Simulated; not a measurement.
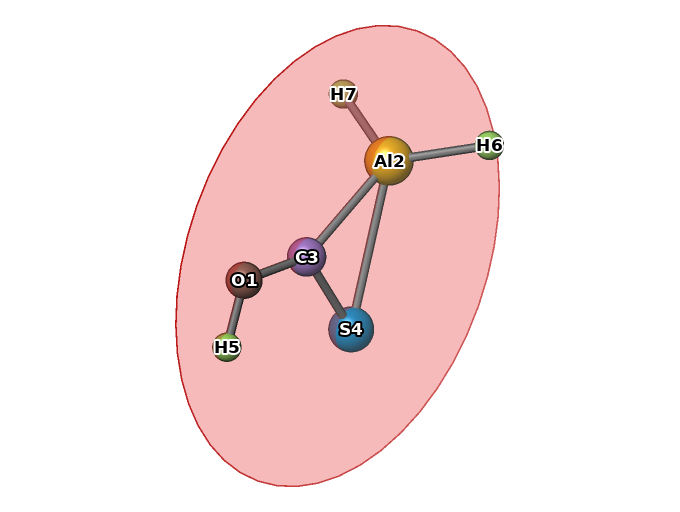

A disc through the centre of mass is drawn in. Distant atoms are faded towards the background colour. Computed geometry: PBE-D4/def2-SVP optimisation. No frequency run is at hand to confirm it as a minimum.

**Is the plane of the disc a mirror plane of the structure?**

Yes. The reflection leaves O1, Al2, C3, S4, H5 in place and moves H6 ↔ H7. The point group is Cs.

Time and hardware: the run behind this (7 atoms in its input) took 6.5 s on 2 threads of Intel Xeon 6975P-C. The host was shared with other jobs. The program was a development build.
